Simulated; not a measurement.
# Te on the P site in InP: how the atoms around it move

Te on the P site in InP, a crystal with space group F4̄3m: charge state −1, in a supercell of 54 atoms whose total spin moment was set to 2 μB. The atoms were relaxed with r²SCAN.

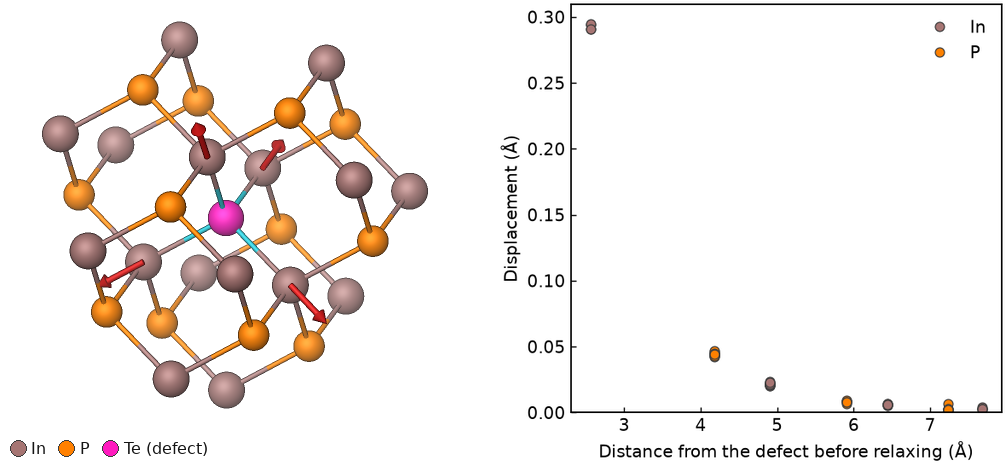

Left: the surroundings of the defect before relaxing, with arrows 5 times as long as the displacements. Right: how far each other atom moves.

The nearest neighbours of the Te atom are four In. Their distance from it grows from 2.56 to 2.85 Å on average. The largest displacement of another atom is 0.29 Å; beyond 6.3 Å, half the shortest distance between a defect and its periodic image, no atom moves by more than 0.01 Å.

Measured cost: 20 min on 4 threads of Arm Neoverse V2, shared host (relaxation of atoms, r2SCAN, spin-polarised, In27TeP26, 54 atoms, charge -1, k-mesh 2×2×2, cutoff 500 eV).
